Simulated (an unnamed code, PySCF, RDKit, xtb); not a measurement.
# Which structure has the formula AuF?

Task: start from the formula AuF, draw up candidate structures, narrow them down in stages, and characterise the one that lies lowest at 298.15 K.

The funnel: GFN2-xTB relaxations, single points with a density functional, relaxations at B3LYP-D4/def2-TZVP, harmonic vibrations, and a last energy at a higher level. All values are calculated.

3 further runs of the same task are left out: 3 set aside as unsound or not needed.

### 1 Possible bonding patterns

All bonding patterns within simple valence rules are listed by program: one Lewis structure each, at most two rings and one unusual centre or charged pair. O–O, O–halogen and N–halogen bonds and N–N–N chains are not drawn. That gives 1 candidate.

```tsv
label	SMILES	spin
c101	[F][Au]	singlet
```

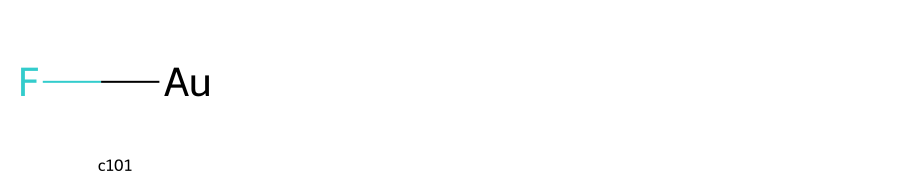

Structural formulas of the candidates.

Candidates are built by distance geometry, with a force field where one applies, in up to four conformers (letters a to d). 2 starts with atoms placed at random are added, to find patterns that the rules miss.

### 2 First filter: tight binding

All 3 starts are relaxed the same way. One of them, c254 (atoms placed at random), in full:

Input file start.xyz:

```xyz
2
c254
Au     0.794100     0.195210    -0.859690
F      1.150870    -0.217310     0.823090
```

Started as:

```sh
$ xtb start.xyz --gfn 2 --opt
```

Output, shortened:

```text
* xtb version 6.7.1
[...]
          :  # basis functions                  14          :
[...]
          :  # electrons                        18          :
[...]
          :  Hamiltonian                  GFN2-xTB          :
[...]
          :  net charge                          0          :
          :  unpaired electrons                  0          :
[...]
   *** convergence criteria satisfied after 9 iterations ***
[...]
   *** GEOMETRY OPTIMIZATION CONVERGED AFTER 6 ITERATIONS ***
[...]
   *** convergence criteria satisfied after 3 iterations ***
[...]
         ::                     SUMMARY                     ::
         :::::::::::::::::::::::::::::::::::::::::::::::::::::
         :: total energy              -8.578296449674 Eh    ::
         :: gradient norm              0.000085280430 Eh/a0 ::
         :: HOMO-LUMO gap              3.205212490867 eV    ::
         ::.................................................::
         :: SCC energy                -8.579129655112 Eh    ::
         :: -> isotropic ES            0.046439610020 Eh    ::
         :: -> anisotropic ES          0.001737715617 Eh    ::
         :: -> anisotropic XC         -0.001642501804 Eh    ::
         :: -> dispersion             -0.000433348922 Eh    ::
         :: repulsion energy           0.000833205438 Eh    ::
         :: add. restraining           0.000000000000 Eh    ::
         :: total charge               0.000000000000 e     ::
         :::::::::::::::::::::::::::::::::::::::::::::::::::::
[...]
         9        2.0000           -0.4243596             -11.5474 (HOMO)
        10                         -0.3065702              -8.3422 (LUMO)
[...]
     #   Z          covCN         q      C6AA      α(0)
     1  79 Au       0.762     0.382   265.575    31.289
     2   9 F        0.762    -0.382    13.298     4.307
[...]
     #   Z sym  total        # sym  WBO       # sym  WBO       # sym  WBO
 ---------------------------------------------------------------------------
     1  79 Au   0.933 --     2 F    0.933
     2   9 F    0.933 --     1 Au   0.933
 ---------------------------------------------------------------------------
[...]
molecular dipole:
                 x           y           z       tot (Debye)
 q only:       -0.282       0.326      -1.328
   full:       -0.425       0.492      -2.005       5.358
molecular quadrupole (traceless):
[...]
          | TOTAL ENERGY               -8.578296449674 Eh   |
          | GRADIENT NORM               0.000085280430 Eh/α |
          | HOMO-LUMO GAP               3.205212490867 eV   |
           -------------------------------------------------
[...]
```

### 3 What the search left

3 of the 3 relaxations converged; 2 ended on a minimum already found. 1 distinct structure remains:

```tsv
label	start	SMILES after	spin	energy (kcal/mol)
c254	random and drawn	[F][Au]	singlet	0.0
```

### 4 Single points on the low minima

A choice of the minima (the low ones first, few conformers of a pattern, up to a cap) and the lowest that fell apart get a single point at r2SCAN-D4/def2-SVP on the tight-binding geometry. The lowest singlets are also tried as triplets at the same geometry (label ending in t). The first, c254:

Input file input.yaml:

```yaml
crystal:
  periodic: [false, false, false]
  atoms:
    - symbol: Au
      position_ang: [0.777362, 0.214564, -0.938639]
    - symbol: F
      position_ang: [1.167608, -0.236664, 0.902039]
basis:
  gaussian:
    orbitals: def2-SVP
hamiltonian:
  xc: r2scan
  dispersion: d4
scf:
  lower_state_search: "off"
```

Started as:

```sh
$ dft run input.yaml --threads 1 --pin off --max-ram 2610MiB --events-out events.jsonl --progress --plain --runs-dir runs
```

Output, shortened:

```text
Warning: RAYON_NUM_THREADS=1 ignored (pool sized by the plan → 1); use --threads N
Functional definition: r2SCAN
  name "r2SCAN"
[...]
468 factors; their error is unknown
[...]
mean field -6407.26430065 eV, -235.4626200491 hartree, gradient 4.3e-6 eV, S^2 0.000000; 0 other end points of the search recorded, 0 dependent functions left out
reference -6407.26431159 eV, -235.4626204511 hartree; 14, 14 occupied and 32, 32 virtual orbitals, 468 factors
Total energy: -6407.26789439 eV, -235.4627521166 hartree
Checks for a lower state left out: stability, starts, cluster_reference, orbital_swaps, neighbouring_geometries, increment
```

Wall time 2.7 s (1 thread of AMD EPYC (Zen 3), shared host).

Relative energies in kcal/mol, each column from its lowest structure that stays in one piece:

```tsv
label	SMILES	spin	GFN2-xTB	r2SCAN-D4/def2-SVP
c254	[F][Au]	singlet	0.0	0.0
c254t	[F][Au]	triplet	–	42.1
```

### 5 Refinement at B3LYP-D4/def2-TZVP

2 candidates are relaxed at B3LYP-D4/def2-TZVP (chosen among the lowest in one piece, with other spins of them). The first, c254:

Input file input.yaml:

```yaml
crystal:
  periodic: [false, false, false]
  atoms:
    - {symbol: Au, position_ang: [0.777362, 0.214564, -0.938639]}
    - {symbol: F, position_ang: [1.167608, -0.236664, 0.902039]}
basis:
  gaussian:
    orbitals: def2-TZVP
hamiltonian:
  xc: {name: B3LYP}
  dispersion: d4
scf:
  lower_state_search: off
relax:
  f_tol: 0.003
```

Started as:

```sh
$ dft run input.yaml --threads 1 --pin off --max-ram 2610MiB --events-out events.jsonl --progress --plain --runs-dir runs
```

Output, shortened:

```text
Warning: RAYON_NUM_THREADS=1 ignored (pool sized by the plan → 1); use --threads N
[...]
Functional definition: B3LYP
  name "B3LYP"
[...]
546 factors; their error is unknown
[...]
mean field -6411.89177398 eV, -235.6326765574 hartree, gradient 1.0e-6 eV, S^2 0.000000; 0 other end points of the search recorded, 0 dependent functions left out
[...]
reference -6411.89195737 eV, -235.6326832970 hartree; 14, 14 occupied and 57, 57 virtual orbitals, 546 factors
relax step   1: F+E_penalty+E_count = -6411.92169747 eV  Δ(F+E_penalty+E_count) = +0.000e0 eV  max|allowed force component| = 3.749e-1 eV/Å  Δτ_max = 0.0000 Å  (15 SCF iters, accepted)
[...]
relax step   2: F+E_penalty+E_count = -6411.92545002 eV  Δ(F+E_penalty+E_count) = -3.753e-3 eV  max|allowed force component| = 1.067e-1 eV/Å  Δτ_max = 0.0075 Å  (22 SCF iters, accepted)
[...]
relax step   3: F+E_penalty+E_count = -6411.92580078 eV  Δ(F+E_penalty+E_count) = -3.508e-4 eV  max|allowed force component| = 2.796e-3 eV/Å  Δτ_max = 0.0031 Å  (24 SCF iters, accepted)
Total energy: -6411.92598450 eV, -235.6339337710 hartree
Atom 0 at     0.775238     0.217020    -0.948656 Å, force    -0.000593     0.000686    -0.002796 eV/Å
Atom 1 at     1.169732    -0.239120     0.912056 Å, force     0.000593    -0.000686     0.002796 eV/Å
Dipole moment:    -0.181314     0.209647    -0.855207 e Å
Checks for a lower state left out: stability, starts, cluster_reference, orbital_swaps, neighbouring_geometries, increment
```

It took 9.3 s on 1 thread of AMD EPYC (Zen 3), shared host.

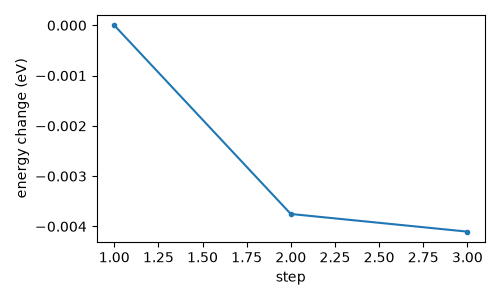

Energy along the run, all evaluated steps.

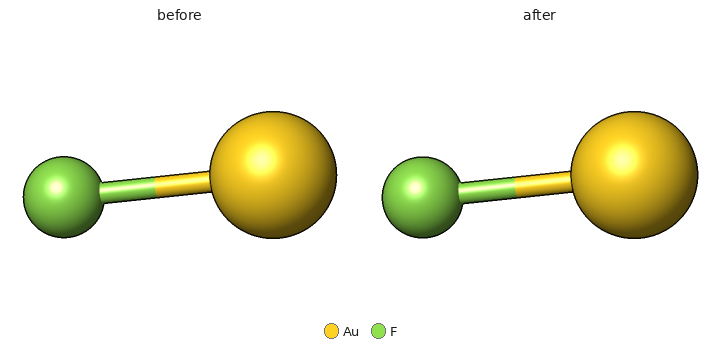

Before and after, at one scale.

After the run. Bond lengths: Au1–F2 1.956 Å.

### 6 The relaxed candidates

```tsv
label	spin	r2SCAN-D4/def2-SVP (kcal/mol)	B3LYP-D4/def2-TZVP, relaxed (kcal/mol)	time
c254	singlet	0.0	0.0	9.3 s
c254t	triplet	42.1	40.6	70 s
```

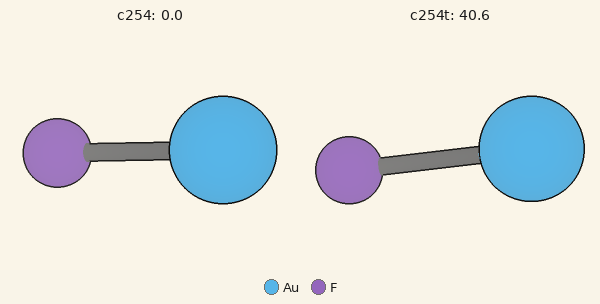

The relaxed structures, with energies at B3LYP-D4/def2-TZVP in kcal/mol.

### 7 Harmonic analysis of the finalists

The lowest few in one piece go on as finalists. Harmonic vibrations at B3LYP-D4/def2-TZVP test each finalist and give the zero-point energy and the thermal terms. The first, c254:

Input file input.yaml:

```yaml
crystal:
  periodic: [false, false, false]
  atoms:
    - symbol: Au
      position_ang: [0.000000, 0.000000, -0.978000]
    - symbol: F
      position_ang: [0.000000, 0.000000, 0.978000]
basis:
  gaussian: {orbitals: def2-TZVP}
phonons: {}
scf: {lower_state_search: "off"}
hamiltonian: {xc: {name: B3LYP}, dispersion: d4}
```

Started as:

```sh
$ dft run input.yaml --threads 1 --pin off --max-ram 2610MiB --events-out events.jsonl --progress --plain --runs-dir runs
```

Output, shortened:

```text
Warning: RAYON_NUM_THREADS=1 ignored (pool sized by the plan → 1); use --threads N
Functional definition: B3LYP
  name "B3LYP"
[...]
546 factors; their error is unknown
[...]
mean field -6411.89590796 eV, -235.6328284784 hartree, gradient 8.9e-7 eV, S^2 0.000000; 0 other end points of the search recorded, 0 dependent functions left out
[...]
reference -6411.89609168 eV, -235.6328352301 hartree; 14, 14 occupied and 57, 57 virtual orbitals, 546 factors
[...]
546 factors; their error is unknown
mean field -6411.89590797 eV, -235.6328284787 hartree, gradient 3.7e-7 eV, S^2 0.000000; 0 other end points of the search recorded, 0 dependent functions left out
[...]
reference -6411.89609169 eV, -235.6328352304 hartree; 14, 14 occupied and 57, 57 virtual orbitals, 546 factors
[...]
546 factors; their error is unknown
[...]
546 factors; their error is unknown
[...]
mean field -6411.89586440 eV, -235.6328268776 hartree, gradient 9.1e-7 eV, S^2 0.000000; 0 other end points of the search recorded, 0 dependent functions left out
[...]
reference -6411.89604816 eV, -235.6328336306 hartree; 14, 14 occupied and 57, 57 virtual orbitals, 546 factors
[...]
546 factors; their error is unknown
mean field -6411.89584189 eV, -235.6328260503 hartree, gradient 9.5e-7 eV, S^2 0.000000; 0 other end points of the search recorded, 0 dependent functions left out
[...]
reference -6411.89602558 eV, -235.6328328007 hartree; 14, 14 occupied and 57, 57 virtual orbitals, 546 factors
Total energy: -6411.92598450 eV, -235.6339337709 hartree
Atom 0 at     0.000000     0.000000    -0.978000 Å, force    -0.000000    -0.000000    -0.002954 eV/Å
Atom 1 at     0.000000     0.000000     0.978000 Å, force     0.000000     0.000000     0.002954 eV/Å
Dipole moment:    -0.000000    -0.000000    -0.899002 e Å
Vibrations: 524.80 cm⁻¹, zero-point energy 0.032533 eV
Checks for a lower state left out: stability, starts, cluster_reference, orbital_swaps, neighbouring_geometries, increment
```

It took 35 s on 1 thread of AMD EPYC (Zen 3), shared host.

### 8 Thermal terms of the finalists

At 298.15 K and 1 atm, ideal gas, rigid rotor and harmonic oscillator:

```tsv
label	SMILES	spin	point group	lowest mode (cm⁻¹)	zero-point (kcal/mol)	G − E (kcal/mol)
c254	[F][Au]	singlet	C∞v	525	0.8	-14.3
c254t	[F][Au]	triplet	C∞v	423	0.6	-15.2
```

### 9 Last filter: a higher level

Each finalist gets a single point at CCSD(T)/def2-TZVPP.

c254, CCSD(T)/def2-TZVPP:

Input file input.yaml:

```yaml
basis:
  gaussian:
    orbitals: def2-TZVPP
crystal:
  periodic: [false, false, false]
  atoms:
    - {symbol: Au, position_ang: [0.000000, 0.000000, -0.978000]}
    - {symbol: F, position_ang: [0.000000, 0.000000, 0.978000]}
total_charge: 0
correlation:
  method: ccsd_t
  frozen_orbitals: {F: 1, Au: 0}
```

Started as:

```sh
$ dft run input.yaml --threads 1 --pin off --max-ram 2610MiB --events-out events.jsonl --progress --plain --runs-dir runs
```

Output, shortened:

```text
Warning: RAYON_NUM_THREADS=1 ignored (pool sized by the plan → 1); use --threads N
Functional definition: HF
  name "HF"
[...]
607 factors; integrals over basis functions are off by at most 1.2e-3 eV
[...]
mean field -6373.96891987 eV, -234.2390373738 hartree, gradient 8.0e-6 eV, S^2 0.000000; 0 other end points of the search recorded, 0 dependent functions left out
1 core orbitals not correlated: weight in the atoms' cores, before any rotation towards them, 1.000 or more for the frozen orbitals, at most 0.000 for the correlated occupied ones
reference -6373.96891987 eV, -234.2390373738 hartree; 13, 13 occupied and 73, 73 virtual orbitals, 607 factors
second order -23.08802378 eV of doubles, -0.00000000 eV of singles
cycle   1  -21.43094998 eV  change     1.7e0 eV  update   1.5e-1
[...]
cycle  14  -22.15749403 eV  change    1.8e-5 eV  update   5.7e-6
perturbative correction -0.75722883 eV, -0.0278276463 hartree
Total energy: -6396.88364273 eV, -235.0811379067 hartree
```

Wall time 18 s (1 thread of AMD EPYC (Zen 3), shared host).

### 10 c254t at CCSD(T)/def2-TZVPP

Input file input.yaml:

```yaml
crystal:
  periodic: [false, false, false]
  atoms:
    - symbol: Au
      position_ang: [0.000000, 0.000000, -1.023822]
    - symbol: F
      position_ang: [0.000000, 0.000000, 1.023822]
basis:
  gaussian: {orbitals: def2-TZVPP}
magnetization: {spin_polarized: true, initial_magnetization: 2}
correlation: {method: ccsd_t, frozen_orbitals: {F: 1, Au: 0}}
scf: {omitted_lower_state_checks: [cluster_reference]}
```

Started as:

```sh
$ dft run input.yaml --threads 1 --pin off --max-ram 2610MiB --events-out events.jsonl --progress --plain --runs-dir runs
```

Output, shortened:

```text
Warning: RAYON_NUM_THREADS=1 ignored (pool sized by the plan → 1); use --threads N
Functional definition: HF
  name "HF"
[...]
607 factors; integrals over basis functions are off by at most 1.4e-3 eV
[...]
mean field -6372.60503473 eV, -234.1889155196 hartree, gradient 2.6e-6 eV, S^2 2.015190; 15 other end points of the search recorded, 0 dependent functions left out
1 core orbitals not correlated: weight in the atoms' cores, before any rotation towards them, 1.000 or more for the frozen orbitals, at most 0.000 for the correlated occupied ones
reference -6372.60503473 eV, -234.1889155196 hartree; 14, 12 occupied and 72, 74 virtual orbitals, 607 factors
second order -22.24657999 eV of doubles, -0.00000000 eV of singles
cycle   1  -20.89238921 eV  change     1.4e0 eV  update   1.2e-1
[...]
cycle  13  -21.57322397 eV  change    1.8e-7 eV  update   1.5e-5
perturbative correction -0.69973279 eV, -0.0257147057 hartree
Total energy: -6394.87799149 eV, -235.0074315833 hartree
Checks for a lower state left out: cluster_reference
```

Wall time 78 s (1 thread of AMD EPYC (Zen 3), shared host); peak memory 0.51 GiB.

### 11 Free energies and the winner

Energies in kcal/mol from c254; G adds the thermal terms to the CCSD(T)/def2-TZVPP energy. The columns left of the relaxed level are at the tight-binding geometries.

```tsv
label	SMILES	spin	r2SCAN-D4/def2-SVP	B3LYP-D4/def2-TZVP	HF/def2-TZVPP	MP2/def2-TZVPP	CCSD(T)/def2-TZVPP	G	share at equilibrium	T1
c254	[F][Au]	singlet	0.0	0.0	0.0	0.0	0.0	0.0	100.0 %	0.031
c254t	[F][Au]	triplet	42.1	40.6	31.5	50.9	46.3	45.4	< 0.1 %	0.025
```

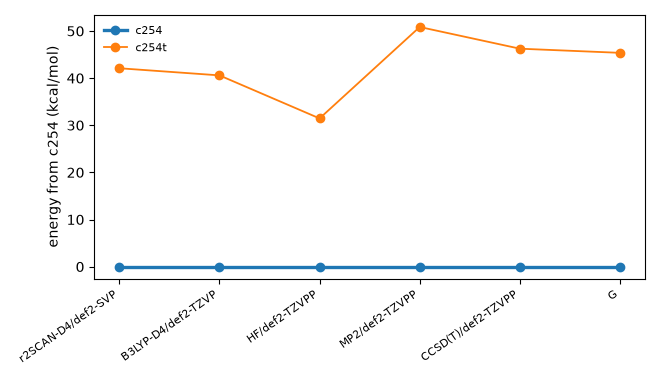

The finalists at each level, measured from c254.

Lowest found: c254, `[F][Au]`, a singlet of point group C∞v. Bond lengths: Au1–F2 1.956 Å.

```xyz
2

Au    0.0000    0.0000   -0.9780
F     0.0000    0.0000    0.9780
```

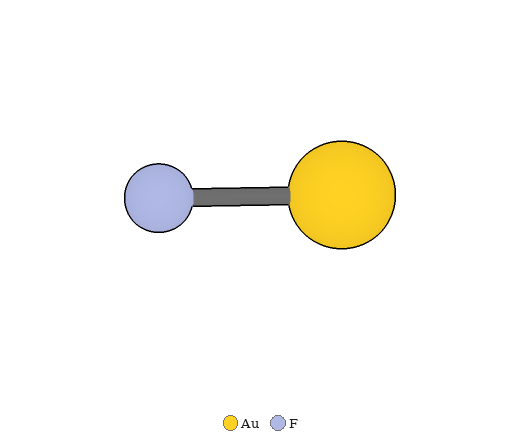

The lowest structure found, seen from a chosen angle (gold amber, fluorine light blue).

### 12 Density, orbitals and dipole (PBE0/def2-TZVPD)

Input file input.yaml:

```yaml
crystal:
  periodic: [false, false, false]
  atoms:
    - {symbol: Au, position_ang: [0.000000, 0.000000, -0.978000]}
    - {symbol: F, position_ang: [0.000000, 0.000000, 0.978000]}
basis:
  gaussian:
    orbitals: def2-TZVPD
hamiltonian:
  xc: pbe0
output: {forces: true, orbitals: {seedname: orbitals}}
```

Started as:

```sh
$ dft run input.yaml --threads 1 --pin off --max-ram 2610MiB --events-out events.jsonl --progress --plain --runs-dir runs
```

Output, shortened:

```text
Warning: RAYON_NUM_THREADS=1 ignored (pool sized by the plan → 1); use --threads N
Functional definition: PBE0
  name "PBE0"
[...]
608 factors; their error is unknown
[...]
mean field -6407.77222521 eV, -235.4812859326 hartree, gradient 4.5e-5 eV, S^2 0.000000; 0 other end points of the search recorded, 0 dependent functions left out
[...]
reference -6407.77225532 eV, -235.4812870390 hartree; 14, 14 occupied and 69, 69 virtual orbitals, 608 factors
Total energy: -6407.77225532 eV, -235.4812870390 hartree
Atom 0 at     0.000000     0.000000    -0.978000 Å, force     0.000000    -0.000000     0.278478 eV/Å
Atom 1 at     0.000000     0.000000     0.978000 Å, force    -0.000000     0.000000    -0.278478 eV/Å
Dipole moment:    -0.000000     0.000000    -0.922625 e Å
```

Run time: 4.5 s. Hardware: 1 thread of AMD EPYC (Zen 3), shared host.

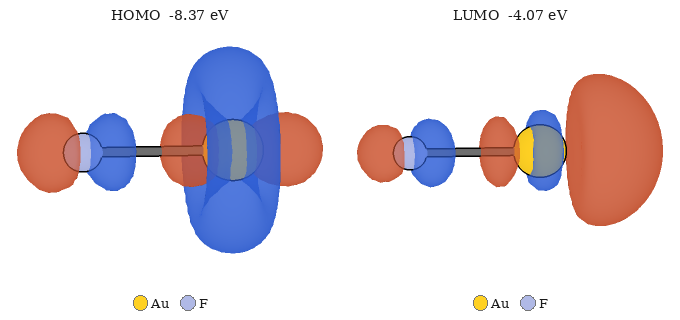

Frontier orbitals of this run, surfaces at ±0.2 Å^-3/2.

### 13 Frequencies after a tight-binding relaxation (GFN2-xTB)

Input file start.xyz:

```xyz
2
c254
Au     0.000000     0.000000    -0.978000
F      0.000000     0.000000     0.978000
```

Started as:

```sh
$ xtb start.xyz --gfn 2 --ohess tight
```

Output, shortened:

```text
* xtb version 6.7.1
[...]
          :  # basis functions                  14          :
[...]
          :  # electrons                        18          :
[...]
          :  Hamiltonian                  GFN2-xTB          :
[...]
          :  net charge                          0          :
          :  unpaired electrons                  0          :
[...]
   *** convergence criteria satisfied after 9 iterations ***
[...]
   *** GEOMETRY OPTIMIZATION CONVERGED AFTER 4 ITERATIONS ***
[...]
   *** convergence criteria satisfied after 3 iterations ***
[...]
         ::                     SUMMARY                     ::
         :::::::::::::::::::::::::::::::::::::::::::::::::::::
         :: total energy              -8.578296444668 Eh    ::
         :: gradient norm              0.000097739248 Eh/a0 ::
         :: HOMO-LUMO gap              3.205119494514 eV    ::
         ::.................................................::
         :: SCC energy                -8.579129356328 Eh    ::
         :: -> isotropic ES            0.046440169210 Eh    ::
         :: -> anisotropic ES          0.001737885626 Eh    ::
         :: -> anisotropic XC         -0.001642155518 Eh    ::
         :: -> dispersion             -0.000433348921 Eh    ::
         :: repulsion energy           0.000832911660 Eh    ::
         :: add. restraining           0.000000000000 Eh    ::
         :: total charge               0.000000000000 e     ::
         :::::::::::::::::::::::::::::::::::::::::::::::::::::
[...]
         9        2.0000           -0.4243619             -11.5475 (HOMO)
        10                         -0.3065760              -8.3424 (LUMO)
[...]
     #   Z          covCN         q      C6AA      α(0)
     1  79 Au       0.762     0.382   265.575    31.289
     2   9 F        0.762    -0.382    13.298     4.307
[...]
molecular dipole:
                 x           y           z       tot (Debye)
 q only:       -0.000      -0.000      -1.396
   full:       -0.000      -0.000      -2.108       5.358
molecular quadrupole (traceless):
[...]
          | TOTAL ENERGY               -8.578296444668 Eh   |
          | TOTAL ENTHALPY             -8.573749259184 Eh   |
          | TOTAL FREE ENERGY          -8.601384522499 Eh   |
          | GRADIENT NORM               0.000097740048 Eh/α |
[...]
```

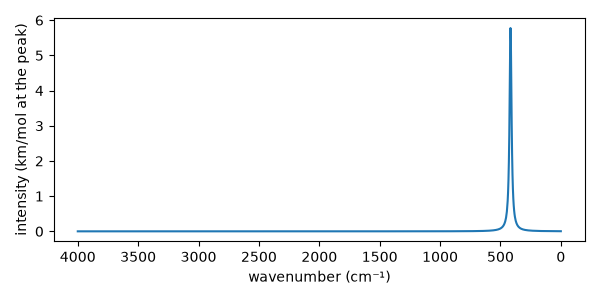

Harmonic infrared spectrum, unscaled, lines broadened by 10 cm⁻¹.

(Part 1 of 2 ends here.)
